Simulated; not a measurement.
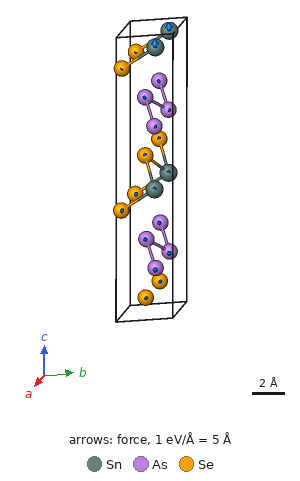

Starting geometry of solid SnAs2Se2 (a generated structure, set up in P1) (coarse preliminary run) with the computed forces as blue arrows. The picture is a ball-and-stick view of the cell of the calculation, repeated 2 × 1 × 1 with one cell outlined, seen slightly off an axis.

Method: DFT PBE+D3(BJ), scalar-relativistic, plane waves, PAW.

Input file:
```yaml
crystal:
  lattice:
    - [1.8898693485, -3.2887610881, -0.0300131465]
    - [-3.7925079905, -0.0127357055, 0.1028428438]
    - [-0.3118618979, 0.0865931826, -19.0944753857]
  atoms:
    - { symbol: Sn, position: [0.7266130726, 0.8564708679, 0.4972012662] }
    - { symbol: Sn, position: [0.7377951555, 0.8716549162, 0.9970664937] }
    - { symbol: As, position: [0.7296328251, 0.8548197112, 0.7192949343] }
    - { symbol: As, position: [0.734630148, 0.8791683047, 0.2206901834] }
    - { symbol: As, position: [0.0684962904, 0.5282418896, 0.7872718765] }
    - { symbol: As, position: [0.0737147055, 0.552512308, 0.2884682274] }
    - { symbol: Se, position: [0.3995368918, 0.1995404098, 0.9122630892] }
    - { symbol: Se, position: [0.388125103, 0.1864797961, 0.4122797754] }
    - { symbol: Se, position: [0.0648189171, 0.5285685463, 0.5825320267] }
    - { symbol: Se, position: [0.0766368909, 0.5425432501, 0.0829321272] }
basis:
  ecutwfc: 420
kpoints:
  mp_grid: { grid: [6, 6, 1] }
hamiltonian:
  xc: pbe
  dispersion: d3bj
scf:
  occupations: { method: gaussian, width: 0.1 }
  lower_state_search: "off"
output:
  forces: true
  stress: true
  eigenvalues: true
relax:
  adjacent_minimum: "off"
  f_tol: 0.04
  max_steps: 70
  cell: { stress_tol: 0.4 }
```

Command:
```bash
dft run input.yaml --threads 1 --pin off --max-ram 2560MiB --backend cpu --events-out ev --progress --plain --runs-dir out
```

Is this structure relaxed? If not, where do the atoms go?

It isn't relaxed: the largest force vector, on Sn2, is 0.12 eV/Å. The final displacements follow the starting forces only in part (cosine between the two patterns 0.60). The atom that moves furthest relative to the cell is As6 (0.055 Å in a general direction near [−1 −3 −1]). Largest moves by element: As 0.055 Å, Se 0.036 Å, Sn 0.027 Å. Cell: a 3.793 → 3.798 Å (+0.1 %), b 3.794 → 3.795 Å (0.0 %), c 19.097 → 19.149 Å (+0.3 %), α 90.6° → 90.2°, γ 119.7° → 120.0°. Volume +0.1 %. Some distances before and after: Sn2–Se10 2.742 → 2.734 Å, As3–As5 2.555 → 2.550 Å, Sn1–Se8 2.731 → 2.736 Å, Sn1–Se8 (another image) 2.720 → 2.724 Å. The space group, which depends on the tolerance, stays P1 (No. 1). Over 1 accepted move (3 points after the start) the energy falls by 8.4 meV per cell of the calculation. The largest force component goes from 0.12 to 0.033 eV/Å. Pressure: 0.09 GPa at the start and −0.04 GPa at the end. The line search rejected the trial step at point 1 of the run, counted from 0. The SCF was repeated once at an unchanged geometry on a basis and grid sized afresh for the cell, which shifted the energy by 0.1 meV per cell of the calculation at most. The run took 3.1 min on 1 thread of Arm Neoverse V1 (shared host), peak memory 0.67 GiB.
